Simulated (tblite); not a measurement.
C2H5GaS2: geometry relaxation (part 1 of 3)

The run: geometry relaxation of C2H5GaS2. Method and program: GFN1-xTB, R-SCC (tblite 0.8.0).

The geometry comes from this level: GFN2-xTB.

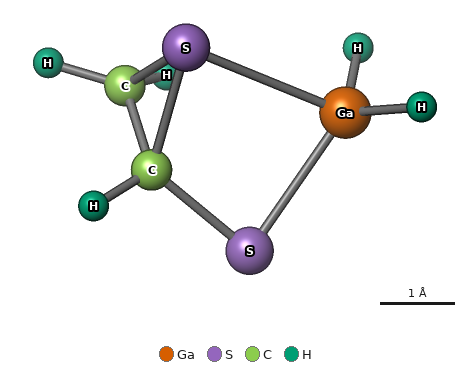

**Figure 1.** The starting structure (ball-and-stick view, seen at a tilt). Sticks mark near contacts. Bond lengths as drawn: C–C 1.47 Å, C–H 1.08 to 1.09 Å, C–S 1.79 to 1.85 Å, Ga–H 1.55 to 1.57 Å and Ga–S 2.28 to 2.53 Å.

## Input (job.py)
```python
import json
import numpy as np
from tblite.interface import Calculator
from tblite.interface import symbols_to_numbers
from scipy.optimize import minimize

symbols = list(map(str, np.loadtxt("input.xyz", skiprows=2, usecols=0, dtype=str, ndmin=1)))
numbers = np.array(symbols_to_numbers(symbols))
positions = np.loadtxt("input.xyz", skiprows=2, usecols=(1, 2, 3), ndmin=2) / 0.5291772

calculator = Calculator("GFN1-xTB", numbers, positions, charge=0, uhf=0)
calculator.set("verbosity", 0)
calculator.set("accuracy", 0.01)
last, frames, energies, grads = [None], [], [], []

def fun(x):
    calculator.update(x.reshape(-1, 3))
    last[0] = calculator.singlepoint(last[0])
    return float(last[0].get('energy')), last[0].get('gradient').ravel()

def show(x):
    e, g = fun(x)
    frames.append(x.reshape(-1, 3).tolist())
    energies.append(e)
    grads.append(g.reshape(-1, 3).tolist())
    print(f"{len(energies) - 1:4d} {e:16.9f} {np.abs(g).max():12.3e} {np.linalg.norm(g):12.3e}")

print("step      energy/Eh       max grad     grad norm")
show(positions.ravel())
opt = minimize(fun, positions.ravel(), jac=True, method="BFGS", callback=show, options={"gtol": 3e-05, "maxiter": 500})
print("converged:", opt.success, "-", opt.message)
fun(opt.x)
wfn = last[0]
final = opt.x.reshape(-1, 3)
print("final geometry (angstrom)")
for s, p in zip(symbols, final * 0.529177210903):
    print(f"{s:<2} {p[0]:12.6f} {p[1]:12.6f} {p[2]:12.6f}")
print(f"E(total): {wfn.get('energy') * 627.5095:.8f} kcal/mol")
eps = np.atleast_2d(wfn.get("orbital-energies")) * 27.211386
occ = np.atleast_2d(wfn.get("orbital-occupations"))
filled = occ.sum(axis=0) if eps.shape[0] == 1 else occ[0]
homo = np.nonzero(filled > 0.5)[0].max()
print("  MO   occupation   energy/eV")
for i in range(max(0, homo - 4), min(eps.shape[1], homo + 5)):
    print(f"{i + 1:4d} {filled[i]:10.4f} {eps[0, i]:12.4f}")
mu = wfn.get("dipole") * 2.541746
print(f"dipole: {np.linalg.norm(mu):.4f} D, components " + " ".join(f"{c:.4f}" for c in mu))
q = wfn.get("charges")
print("Charges:", " ".join(f"{s}{i + 1}={c:+.4f}" for i, (s, c) in enumerate(zip(symbols, q))))
out = {k: np.asarray(wfn.get(k)).tolist() for k in ("energy", "gradient", "charges", "dipole", "orbital-energies", "orbital-occupations")}
out.update(symbols=symbols, positions=(positions * 0.529177210903).tolist(), final=final.tolist(), frames=frames, step_energies=energies, grads=grads, success=bool(opt.success))
json.dump(out, open("results.json", "w"))
```

## File input.xyz
```
10

Ga    -0.364850     0.482130    -1.668150
S     -0.157140    -1.653030    -0.886030
C      0.602100    -0.871750     0.531330
C     -0.172340     0.073680     1.355790
S      1.091990     0.899680     0.359220
H     -1.676060     1.261830    -1.315480
H      0.504180     0.901490    -2.883410
H      1.353170    -1.483820     1.016550
H      0.024850     0.120090     2.419640
H     -1.205910     0.269690     1.070540
```

Launched with:
```bash
python job.py
```

## What the program printed
```
step      energy/Eh       max grad     grad norm
   0    -15.666286143    7.314e-03    1.461e-02
   1    -15.666477827    5.848e-03    1.189e-02
   2    -15.666779934    4.107e-03    7.646e-03
   3    -15.666968412    2.250e-03    6.781e-03
   4    -15.667014474    1.900e-03    6.180e-03
   5    -15.667089775    1.508e-03    4.842e-03
   6    -15.667167565    2.518e-03    4.975e-03
   7    -15.667198699    2.835e-03    5.200e-03
   8    -15.667252008    2.755e-03    5.221e-03
   9    -15.667333456    2.058e-03    5.351e-03
  10    -15.667404956    2.431e-03    5.733e-03
  11    -15.667455094    2.312e-03    5.531e-03
  12    -15.667518707    1.793e-03    5.128e-03
  13    -15.667567055    2.103e-03    5.012e-03
  14    -15.667619234    2.562e-03    5.153e-03
  15    -15.667671052    2.559e-03    5.274e-03
  16    -15.667722297    2.482e-03    5.163e-03
  17    -15.667769038    2.323e-03    4.885e-03
  18    -15.667813180    2.241e-03    4.708e-03
  19    -15.667854912    2.068e-03    4.813e-03
  20    -15.667899113    3.029e-03    5.040e-03
  21    -15.667948641    2.941e-03    5.089e-03
  22    -15.667997408    1.908e-03    4.883e-03
  23    -15.668040502    2.051e-03    4.759e-03
  24    -15.668083763    1.632e-03    4.976e-03
  25    -15.668134602    2.686e-03    5.443e-03
  26    -15.668192157    2.860e-03    5.622e-03
  27    -15.668247233    2.350e-03    4.928e-03
  28    -15.668286068    1.868e-03    3.682e-03
  29    -15.668307984    1.539e-03    2.991e-03
  30    -15.668323920    1.822e-03    2.920e-03
  31    -15.668341578    1.549e-03    3.100e-03
  32    -15.668362566    1.904e-03    3.177e-03
  33    -15.668382260    1.841e-03    2.764e-03
  34    -15.668394783    1.071e-03    2.013e-03
  35    -15.668400848    8.162e-04    1.488e-03
  36    -15.668404254    5.372e-04    1.200e-03
  37    -15.668406744    4.460e-04    9.777e-04
  38    -15.668408433    3.828e-04    8.757e-04
  39    -15.668409835    5.319e-04    9.054e-04
  40    -15.668411585    6.556e-04    9.962e-04
  41    -15.668413752    5.833e-04    9.834e-04
  42    -15.668415443    2.980e-04    6.946e-04
  43    -15.668416105    1.740e-04    3.606e-04
  44    -15.668416277    1.117e-04    2.449e-04
  45    -15.668416374    1.133e-04    2.221e-04
  46    -15.668416497    1.111e-04    2.361e-04
  47    -15.668416622    1.299e-04    2.596e-04
  48    -15.668416754    1.285e-04    2.670e-04
  49    -15.668416896    1.027e-04    2.485e-04
  50    -15.668417028    1.113e-04    2.016e-04
  51    -15.668417108    6.825e-05    1.501e-04
  52    -15.668417145    4.703e-05    1.253e-04
  53    -15.668417172    4.800e-05    1.204e-04
  54    -15.668417213    5.468e-05    1.310e-04
  55    -15.668417265    7.373e-05    1.457e-04
  56    -15.668417313    6.088e-05    1.407e-04
  57    -15.668417347    3.955e-05    1.205e-04
  58    -15.668417372    3.318e-05    1.043e-04
  59    -15.668417397    4.200e-05    9.562e-05
  60    -15.668417420    4.247e-05    8.505e-05
  61    -15.668417434    3.231e-05    6.269e-05
  62    -15.668417439    1.846e-05    4.009e-05
converged: True - Optimization terminated successfully.
final geometry (angstrom)
Ga    -0.373324     0.517825    -1.731110
S     -0.300218    -1.580695    -0.847201
C      0.568422    -0.842192     0.517489
C     -0.149957     0.021785     1.463603
S      0.918289     0.953729     0.342893
H     -1.698270     1.318358    -1.647794
H      0.664666     0.824193    -2.835993
H      1.401101    -1.412437     0.909541
H      0.186725     0.049854     2.493186
H     -1.217443     0.149569     1.335387
E(total): -9832.08079313 kcal/mol
  MO   occupation   energy/eV
  10     2.0000     -13.3958
  11     2.0000     -12.0443
  12     2.0000     -11.9687
  13     2.0000     -11.3072
  14     2.0000     -10.7438
  15     0.0000      -7.1722
  16     0.0000      -5.7355
  17     0.0000      -4.6473
  18     0.0000      -3.9846
dipole: 3.7073 D, components 0.9428 0.4446 3.5577
Charges: Ga1=+0.2661 S2=-0.2150 C3=+0.1139 C4=+0.0113 S5=-0.0583 H6=-0.1283 H7=-0.1216 H8=+0.0366 H9=+0.0431 H10=+0.0520
```

## Trajectory as extended XYZ (Å, eV, eV/Å), 63 frames, from step=0 to step=62
```
10
Properties=species:S:1:pos:R:3:forces:R:3 step=0 energy=-426.30136
Ga   -0.3649    0.4821   -1.6682    0.0515   0.1132   0.0041
S    -0.1571   -1.6530   -0.8860    0.0761   0.3761   0.1070
C     0.6021   -0.8718    0.5313   -0.0934   0.0249  -0.0293
C    -0.1723    0.0737    1.3558    0.0716  -0.0859  -0.0271
S     1.0920    0.8997    0.3592   -0.3191  -0.2929  -0.2485
H    -1.6761    1.2618   -1.3155    0.1250  -0.0791  -0.0981
H     0.5042    0.9015   -2.8834   -0.0402  -0.0432   0.0400
H     1.3532   -1.4838    1.0166   -0.0407   0.0909   0.0954
H     0.0249    0.1201    2.4196   -0.0193  -0.0323   0.0181
H    -1.2059    0.2697    1.0705    0.1885  -0.0716   0.1385
10
Properties=species:S:1:pos:R:3:forces:R:3 step=1 energy=-426.30658
Ga   -0.3643    0.4833   -1.6681    0.0488   0.1146  -0.0029
S    -0.1564   -1.6492   -0.8849    0.0427   0.3007   0.0570
C     0.6011   -0.8715    0.5310   -0.0337  -0.0262   0.0069
C    -0.1716    0.0728    1.3555    0.0403  -0.0720   0.0420
S     1.0887    0.8967    0.3567   -0.2491  -0.2091  -0.2482
H    -1.6748    1.2610   -1.3165    0.1047  -0.0653  -0.0950
H     0.5038    0.9011   -2.8830   -0.0312  -0.0371   0.0265
H     1.3527   -1.4829    1.0175   -0.0502   0.0931   0.0821
H     0.0246    0.1198    2.4198   -0.0092  -0.0321   0.0085
H    -1.2040    0.2690    1.0720    0.1369  -0.0666   0.1232
10
Properties=species:S:1:pos:R:3:forces:R:3 step=2 energy=-426.31480
Ga   -0.3630    0.4864   -1.6682    0.0432   0.1117  -0.0160
S    -0.1551   -1.6406   -0.8832   -0.0189   0.1397  -0.0311
C     0.6000   -0.8720    0.5311    0.0082  -0.0484   0.0590
C    -0.1704    0.0708    1.3564    0.0147  -0.0614   0.0846
S     1.0816    0.8906    0.3498   -0.1226  -0.0626  -0.2112
H    -1.6718    1.2592   -1.3191    0.0562  -0.0326  -0.0878
H     0.5029    0.9000   -2.8822   -0.0096  -0.0227  -0.0062
H     1.3514   -1.4803    1.0198   -0.0231   0.0593   0.0794
H     0.0244    0.1189    2.4201    0.0216  -0.0250   0.0339
H    -1.2000    0.2671    1.0754    0.0303  -0.0580   0.0952
10
Properties=species:S:1:pos:R:3:forces:R:3 step=3 energy=-426.31993
Ga   -0.3607    0.4919   -1.6685    0.0347   0.0942  -0.0319
S    -0.1542   -1.6292   -0.8821   -0.0847  -0.0639  -0.1147
C     0.5989   -0.8734    0.5324    0.0219  -0.0497   0.0838
C    -0.1688    0.0674    1.3589   -0.0102  -0.0339   0.0866
S     1.0719    0.8832    0.3386    0.0230   0.1004  -0.1157
H    -1.6677    1.2567   -1.3236   -0.0161   0.0162  -0.0768
H     0.5018    0.8985   -2.8816    0.0229  -0.0011  -0.0554
H     1.3497   -1.4766    1.0239    0.0324  -0.0008   0.0814
H     0.0245    0.1175    2.4212    0.0667  -0.0101   0.0771
H    -1.1954    0.2640    1.0809   -0.0906  -0.0513   0.0656
10
Properties=species:S:1:pos:R:3:forces:R:3 step=4 energy=-426.32118
Ga   -0.3599    0.4940   -1.6690    0.0318   0.0785  -0.0319
S    -0.1548   -1.6274   -0.8830   -0.0790  -0.0792  -0.0964
C     0.5987   -0.8741    0.5334    0.0088  -0.0431   0.0552
C    -0.1685    0.0663    1.3601   -0.0123  -0.0157   0.0649
S     1.0700    0.8826    0.3352    0.0267   0.0977  -0.0678
H    -1.6670    1.2563   -1.3253   -0.0312   0.0269  -0.0743
H     0.5018    0.8982   -2.8820    0.0304   0.0042  -0.0663
H     1.3497   -1.4759    1.0256    0.0415  -0.0111   0.0757
H     0.0253    0.1171    2.4223    0.0738  -0.0048   0.0744
H    -1.1954    0.2628    1.0827   -0.0902  -0.0533   0.0665
10
Properties=species:S:1:pos:R:3:forces:R:3 step=5 energy=-426.32323
Ga   -0.3584    0.4977   -1.6699    0.0257   0.0474  -0.0290
S    -0.1565   -1.6259   -0.8851   -0.0548  -0.0692  -0.0436
C     0.5984   -0.8754    0.5352   -0.0104  -0.0306   0.0038
C    -0.1682    0.0648    1.3623   -0.0087   0.0111   0.0283
S     1.0677    0.8827    0.3300    0.0076   0.0602   0.0116
H    -1.6665    1.2562   -1.3286   -0.0464   0.0387  -0.0715
H     0.5022    0.8978   -2.8835    0.0386   0.0103  -0.0775
H     1.3504   -1.4751    1.0288    0.0385  -0.0135   0.0546
H     0.0272    0.1166    2.4246    0.0775   0.0026   0.0502
H    -1.1963    0.2606    1.0861   -0.0676  -0.0568   0.0731
10
Properties=species:S:1:pos:R:3:forces:R:3 step=6 energy=-426.32535
Ga   -0.3556    0.5041   -1.6718    0.0121  -0.0072  -0.0237
S    -0.1600   -1.6247   -0.8888   -0.0074  -0.0242   0.0505
C     0.5975   -0.8778    0.5378   -0.0288  -0.0054  -0.0596
C    -0.1678    0.0628    1.3659    0.0029   0.0375  -0.0211
S     1.0640    0.8838    0.3227   -0.0342  -0.0192   0.1295
H    -1.6667    1.2568   -1.3349   -0.0575   0.0500  -0.0692
H     0.5036    0.8974   -2.8872    0.0457   0.0164  -0.0842
H     1.3520   -1.4742    1.0347    0.0097  -0.0004   0.0030
H     0.0316    0.1158    2.4291    0.0739   0.0118  -0.0105
H    -1.1987    0.2560    1.0926   -0.0164  -0.0593   0.0853
10
Properties=species:S:1:pos:R:3:forces:R:3 step=7 energy=-426.32619
Ga   -0.3545    0.5063   -1.6728    0.0051  -0.0235  -0.0229
S    -0.1615   -1.6249   -0.8898    0.0068   0.0012   0.0739
C     0.5970   -0.8788    0.5382   -0.0253   0.0070  -0.0568
C    -0.1677    0.0624    1.3671    0.0063   0.0283  -0.0243
S     1.0627    0.8843    0.3216   -0.0436  -0.0410   0.1458
H    -1.6675    1.2576   -1.3379   -0.0497   0.0472  -0.0703
H     0.5047    0.8975   -2.8896    0.0421   0.0149  -0.0756
H     1.3527   -1.4739    1.0368   -0.0104   0.0101  -0.0214
H     0.0341    0.1157    2.4306    0.0675   0.0120  -0.0354
H    -1.2000    0.2537    1.0959    0.0012  -0.0562   0.0870
10
Properties=species:S:1:pos:R:3:forces:R:3 step=8 energy=-426.32765
Ga   -0.3529    0.5092   -1.6745   -0.0057  -0.0406  -0.0239
S    -0.1636   -1.6251   -0.8905    0.0193   0.0337   0.0891
C     0.5962   -0.8801    0.5384   -0.0150   0.0257  -0.0338
C    -0.1675    0.0622    1.3687    0.0052   0.0020  -0.0160
S     1.0603    0.8847    0.3215   -0.0432  -0.0525   0.1416
H    -1.6691    1.2593   -1.3430   -0.0305   0.0386  -0.0730
H     0.5066    0.8978   -2.8937    0.0324   0.0100  -0.0543
H     1.3536   -1.4733    1.0395   -0.0366   0.0217  -0.0537
H     0.0383    0.1156    2.4322    0.0568   0.0095  -0.0608
H    -1.2019    0.2499    1.1014    0.0175  -0.0482   0.0848
10
Properties=species:S:1:pos:R:3:forces:R:3 step=9 energy=-426.32986
Ga   -0.3503    0.5136   -1.6777   -0.0238  -0.0606  -0.0281
S    -0.1669   -1.6250   -0.8906    0.0289   0.0741   0.0912
C     0.5948   -0.8821    0.5386    0.0030   0.0549   0.0141
C    -0.1671    0.0615    1.3714   -0.0061  -0.0469   0.0091
S     1.0558    0.8847    0.3228   -0.0248  -0.0428   0.1058
H    -1.6721    1.2626   -1.3528    0.0073   0.0210  -0.0779
H     0.5103    0.8983   -2.9013    0.0123  -0.0005  -0.0110
H     1.3543   -1.4720    1.0433   -0.0663   0.0293  -0.0969
H     0.0463    0.1156    2.4342    0.0391   0.0025  -0.0804
H    -1.2049    0.2427    1.1121    0.0303  -0.0309   0.0741
10
Properties=species:S:1:pos:R:3:forces:R:3 step=10 energy=-426.33181
Ga   -0.3475    0.5179   -1.6820   -0.0413  -0.0721  -0.0339
S    -0.1704   -1.6237   -0.8894    0.0260   0.0967   0.0674
C     0.5931   -0.8836    0.5391    0.0188   0.0787   0.0609
C    -0.1669    0.0601    1.3749   -0.0251  -0.0916   0.0429
S     1.0500    0.8842    0.3259    0.0098  -0.0010   0.0411
H    -1.6755    1.2669   -1.3655    0.0505   0.0007  -0.0821
H     0.5148    0.8990   -2.9104   -0.0114  -0.0136   0.0415
H     1.3543   -1.4700    1.0463   -0.0736   0.0191  -0.1250
H     0.0563    0.1155    2.4354    0.0216  -0.0082  -0.0670
H    -1.2080    0.2338    1.1257    0.0248  -0.0088   0.0542
10
Properties=species:S:1:pos:R:3:forces:R:3 step=11 energy=-426.33317
Ga   -0.3463    0.5196   -1.6851   -0.0461  -0.0688  -0.0359
S    -0.1722   -1.6216   -0.8875    0.0132   0.0866   0.0344
C     0.5921   -0.8835    0.5397    0.0207   0.0787   0.0676
C    -0.1671    0.0582    1.3775   -0.0320  -0.0934   0.0583
S     1.0464    0.8836    0.3287    0.0303   0.0419  -0.0059
H    -1.6771    1.2696   -1.3746    0.0707  -0.0090  -0.0820
H     0.5175    0.8992   -2.9157   -0.0233  -0.0212   0.0706
H     1.3533   -1.4685    1.0466   -0.0502  -0.0040  -0.1189
H     0.0629    0.1155    2.4353    0.0145  -0.0162  -0.0241
H    -1.2095    0.2279    1.1351    0.0022   0.0054   0.0359
10
Properties=species:S:1:pos:R:3:forces:R:3 step=12 energy=-426.33490
Ga   -0.3457    0.5203   -1.6894   -0.0416  -0.0541  -0.0329
S    -0.1739   -1.6174   -0.8843   -0.0100   0.0485  -0.0138
C     0.5911   -0.8821    0.5412    0.0144   0.0565   0.0379
C    -0.1678    0.0546    1.3812   -0.0270  -0.0512   0.0608
S     1.0424    0.8834    0.3323    0.0352   0.0913  -0.0476
H    -1.6778    1.2727   -1.3868    0.0788  -0.0134  -0.0774
H     0.5204    0.8991   -2.9207   -0.0291  -0.0279   0.0922
H     1.3515   -1.4670    1.0448    0.0048  -0.0434  -0.0865
H     0.0710    0.1151    2.4348    0.0100  -0.0256   0.0548
H    -1.2112    0.2211    1.1469   -0.0354   0.0193   0.0125
10
Properties=species:S:1:pos:R:3:forces:R:3 step=13 energy=-426.33622
Ga   -0.3460    0.5197   -1.6928   -0.0302  -0.0386  -0.0238
S    -0.1751   -1.6134   -0.8821   -0.0257   0.0084  -0.0404
C     0.5906   -0.8800    0.5427    0.0074   0.0257  -0.0092
C    -0.1686    0.0513    1.3846   -0.0094   0.0128   0.0468
S     1.0400    0.8844    0.3343    0.0097   0.1024  -0.0494
H    -1.6769    1.2746   -1.3964    0.0667  -0.0086  -0.0694
H     0.5219    0.8986   -2.9226   -0.0227  -0.0292   0.0910
H     1.3501   -1.4665    1.0420    0.0496  -0.0667  -0.0544
H     0.0766    0.1144    2.4351    0.0064  -0.0307   0.1082
H    -1.2126    0.2168    1.1552   -0.0519   0.0244   0.0007
10
Properties=species:S:1:pos:R:3:forces:R:3 step=14 energy=-426.33764
Ga   -0.3468    0.5184   -1.6968   -0.0138  -0.0228  -0.0069
S    -0.1767   -1.6091   -0.8803   -0.0349  -0.0320  -0.0495
C     0.5902   -0.8773    0.5443    0.0029  -0.0071  -0.0596
C    -0.1697    0.0479    1.3890    0.0182   0.0865   0.0239
S     1.0376    0.8871    0.3356   -0.0410   0.0798  -0.0252
H    -1.6749    1.2765   -1.4076    0.0392   0.0028  -0.0572
H     0.5230    0.8976   -2.9232   -0.0053  -0.0273   0.0741
H     1.3494   -1.4670    1.0381    0.0795  -0.0706  -0.0293
H     0.0826    0.1133    2.4370   -0.0032  -0.0340   0.1317
H    -1.2148    0.2126    1.1639   -0.0415   0.0246  -0.0021
10
Properties=species:S:1:pos:R:3:forces:R:3 step=15 energy=-426.33905
Ga   -0.3478    0.5170   -1.7010    0.0010  -0.0114   0.0143
S    -0.1790   -1.6052   -0.8793   -0.0358  -0.0602  -0.0397
C     0.5900   -0.8747    0.5453    0.0017  -0.0256  -0.0841
C    -0.1704    0.0456    1.3939    0.0461   0.1316   0.0027
S     1.0345    0.8910    0.3364   -0.0947   0.0339   0.0079
H    -1.6724    1.2785   -1.4202    0.0046   0.0166  -0.0428
H     0.5243    0.8962   -2.9228    0.0192  -0.0234   0.0484
H     1.3498   -1.4685    1.0337    0.0803  -0.0483  -0.0227
H     0.0889    0.1115    2.4409   -0.0205  -0.0357   0.1118
H    -1.2178    0.2086    1.1732   -0.0019   0.0224   0.0043
10
Properties=species:S:1:pos:R:3:forces:R:3 step=16 energy=-426.34044
Ga   -0.3486    0.5157   -1.7053    0.0100  -0.0047   0.0354
S    -0.1821   -1.6023   -0.8791   -0.0308  -0.0723  -0.0170
C     0.5898   -0.8726    0.5455    0.0002  -0.0243  -0.0719
C    -0.1705    0.0449    1.3993    0.0643   0.1253  -0.0104
S     1.0299    0.8956    0.3373   -0.1277  -0.0138   0.0308
H    -1.6700    1.2810   -1.4342   -0.0291   0.0286  -0.0283
H     0.5261    0.8944   -2.9222    0.0462  -0.0192   0.0216
H     1.3513   -1.4705    1.0291    0.0548  -0.0045  -0.0333
H     0.0954    0.1092    2.4464   -0.0422  -0.0355   0.0573
H    -1.2211    0.2044    1.1832    0.0543   0.0204   0.0159
10
Properties=species:S:1:pos:R:3:forces:R:3 step=17 energy=-426.34172
Ga   -0.3492    0.5146   -1.7088    0.0102  -0.0013   0.0482
S    -0.1856   -1.6007   -0.8792   -0.0248  -0.0680   0.0081
C     0.5896   -0.8710    0.5448   -0.0045  -0.0086  -0.0325
C    -0.1698    0.0459    1.4043    0.0621   0.0662  -0.0101
S     1.0238    0.8998    0.3385   -0.1195  -0.0369   0.0287
H    -1.6684    1.2838   -1.4475   -0.0518   0.0341  -0.0170
H     0.5285    0.8926   -2.9216    0.0673  -0.0169   0.0037
H     1.3533   -1.4722    1.0245    0.0193   0.0436  -0.0509
H     0.1009    0.1067    2.4523   -0.0582  -0.0330  -0.0041
H    -1.2233    0.2007    1.1928    0.0998   0.0209   0.0257
```

The tblite run behind this (10 atoms in its input) took 4.2 s of wall time on one thread of Intel Xeon at 2.5 GHz (Skylake/Cascade Lake). The host was shared with other jobs, which can slow a run.
